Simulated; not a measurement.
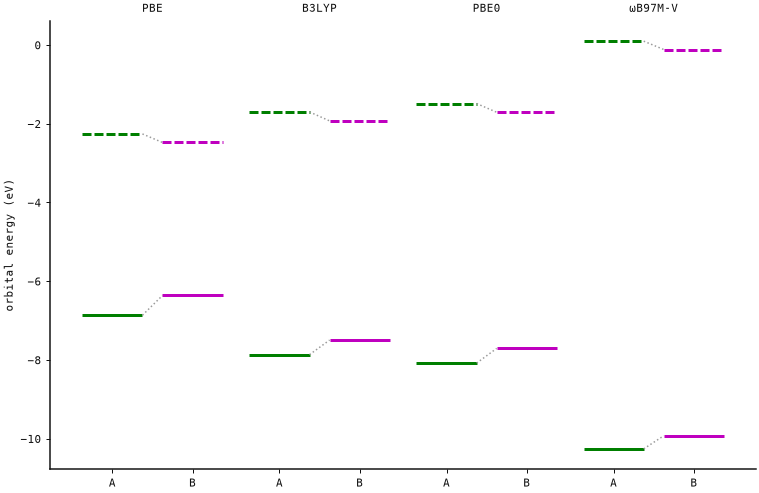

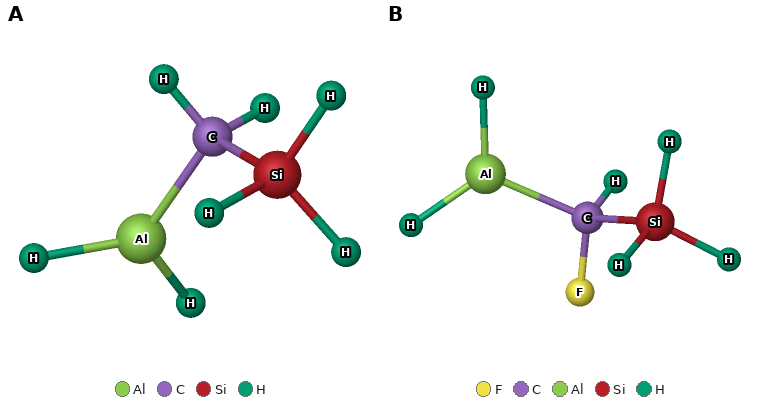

One change: A, CH₇AlSi (SMILES [AlH2][CH2][SiH3]), becomes B, CH₆AlFSi (SMILES F[C@@H]([AlH2])[SiH3]). H on C is replaced by F. HOMO (solid) and LUMO (dashed) computed in def2-TZVPP at PBE0-D4/def2-TZVP geometries, both minima by their frequencies, gas phase. Empty levels above zero depend strongly on the basis.

Question: What does the change do to HOMO and LUMO?

Answer: PBE: the HOMO rises by 0.50 eV, the LUMO falls by 0.22 eV, and the separation goes from 4.61 to 3.89 eV. B3LYP: the HOMO rises by 0.37 eV, the LUMO falls by 0.23 eV, and the separation goes from 6.17 to 5.57 eV. PBE0: the HOMO rises by 0.37 eV, the LUMO falls by 0.22 eV, and the separation goes from 6.59 to 6.00 eV. ωB97M-V: the HOMO rises by 0.33 eV, the LUMO falls by 0.21 eV, and the separation goes from 10.36 to 9.81 eV.

Question: Do the functionals agree on the effect?

Answer: They agree on the direction for both levels; the HOMO shift lies between 0.33 and 0.50 eV and the LUMO shift between −0.23 and −0.21 eV, while the separations themselves differ by up to 5.9 eV between functionals.
